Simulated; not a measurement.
# CHF3: what the fields show

```yaml
atoms:
  - { symbol: F, position_ang: [1.0605, 0.6306, 0.1924] }
  - { symbol: C, position_ang: [0.0167, -0.0968, 0.6066] }
  - { symbol: F, position_ang: [-1.0885, 0.5655, 0.2467] }
  - { symbol: F, position_ang: [0.0337, -1.2370, -0.0948] }
  - { symbol: H, position_ang: [0.0495, -0.2803, 1.6797] }
```

Geometry: PBE0-D4/def2-TZVP.

The calculation used RKS PBE0-D4/def2-TZVPPD.

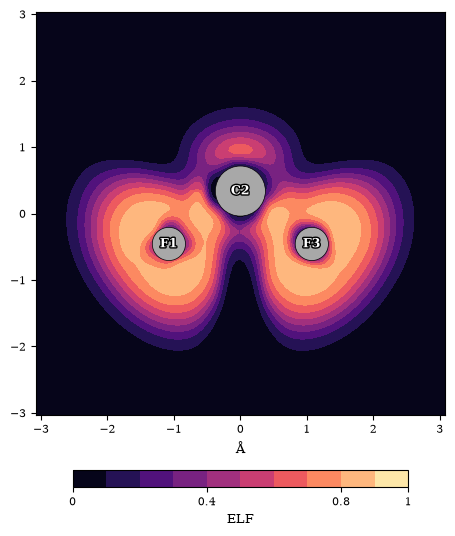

Figure 1. Electron localisation function on the plane of atoms F1, C2 and F3. Grey discs cover the atomic cores.

### What do the fields say about this system?

- The plane passes through F and C nuclei.
- C–F (1.34 Å): the ELF peaks at about 0.85 between the atoms, as expected for a shared but strongly polarised pair.
- The ELF also peaks beside F3 and F1, away from the bonds: lone-pair regions.

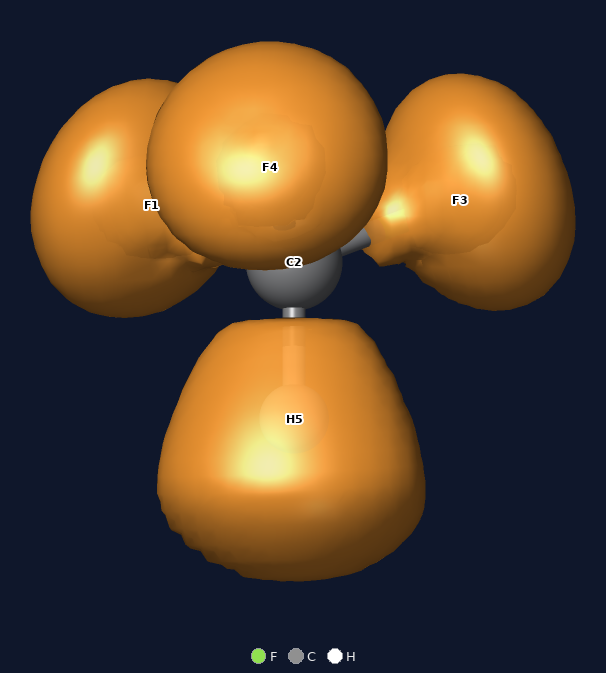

Figure 2. Isosurface of the electron localisation function at 0.75 (orange), seen from one side. Only the valence region is drawn (cores and ρ < 0.01 e/Å³ removed).

### Identify the bonds, lone pairs and shells in this picture.

The surface consists of one region around a hydrogen nucleus and three regions on F in which the atom's valence shell and bonds are merged. Profiles from the grid: C–H (1.09 Å): the ELF climbs to about 1 towards the hydrogen, as it does in any bond to H: an ordinary covalent bond to hydrogen.

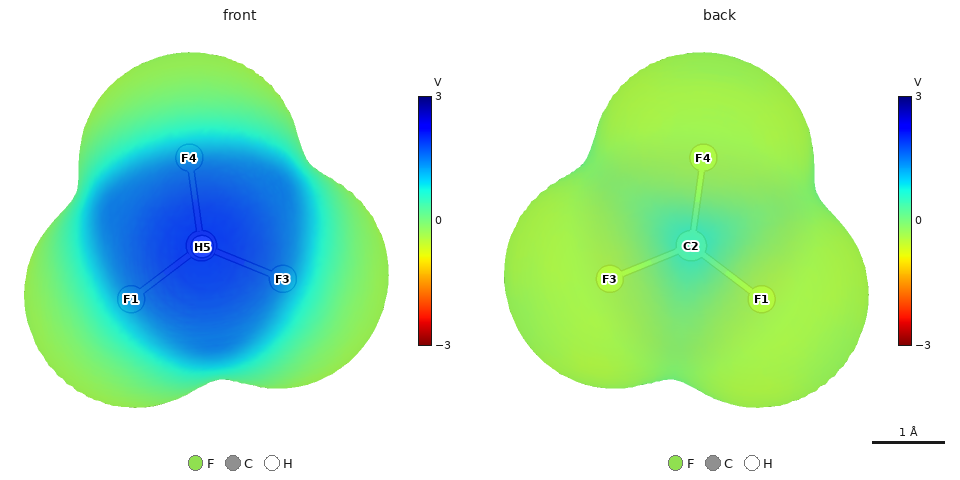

Figure 3. The molecular electrostatic potential painted on the density surface at 0.002 e/bohr³, seen from the front and from behind; the colour scale runs from red (negative) to blue (positive).

### Where is the surface potential most negative and most positive?

The most negative region (about −0.5 V) lies over F1, F3 and F4, the most positive (about +2.0 V) over H5.

Time and hardware: the PBE0-D4/def2-TZVPPD run behind this (5 atoms in its input) needed 0.9 s (wall time) on 4 threads of Arm Neoverse V2. The command was `dft run in.yaml --threads 4 --pin off --events-out ev --progress --plain --max-ram 9574MiB`. The host was shared, so the time is rough. The program was a development build.
